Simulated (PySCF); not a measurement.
Single-point calculation, with input and output: P₂H₃

The run: single-point calculation of P₂H₃, multiplicity 2. Method and program: PBE0/aug-cc-pVDZ, UKS (PySCF 2.14.0).

The geometry was optimised with PBE0-D4/def2-TZVP.

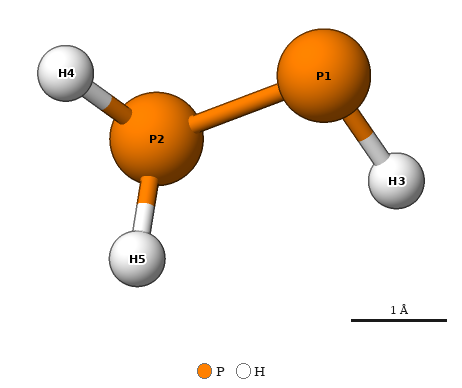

Figure 1. The structure (ball-and-stick view, seen at a tilt; atoms are numbered from 1 in the order of the input).

## The input (calc.py)
```python
from pyscf import gto, dft

mol = gto.Mole()
mol.atom = '''
P    0.191367  -1.079722  -0.230342
P   -0.338919   1.010656   0.021481
H   -0.332322  -1.413235   1.052071
H    0.580275   1.538069  -0.920028
H    0.445434   1.325036   1.162853
'''
mol.spin = 1
mol.max_memory = 1860
mol.verbose = 3
mol.basis = 'aug-cc-pvdz'
mol.build()

myscf = dft.UKS(mol, xc='pbe0')
myscf.grids.level = 5
myscf.conv_tol = 1e-10
myscf.kernel()
if not myscf.converged:
    myscf = myscf.newton().run(myscf.mo_coeff, myscf.mo_occ)

e_final = myscf.e_tot
print('E(%s) = %.9f' % ('PBE0', e_final))
```

Run as:
```bash
OMP_NUM_THREADS=1 python calc.py
```

## What the program printed
```
WARN: HOMO -0.19847393414559 >= LUMO -0.19847393414559

converged SCF energy = -684.211667304793  <S^2> = 0.75651084  2S+1 = 2.0065003
E(PBE0) = -684.211667305
```

## Results in brief

| quantity | value |
| --- | --- |
| outcome | converged |
| total energy | −684.211667 hartree |
| basis functions | 81 |
| ⟨S²⟩ | 0.757 |
| dipole moment | 0.91 D |
| hardware | 1 thread of Arm Neoverse V1, 112 GiB of memory available, shared host |
| wall time | 20 s |
| peak memory | 0.41 GiB |
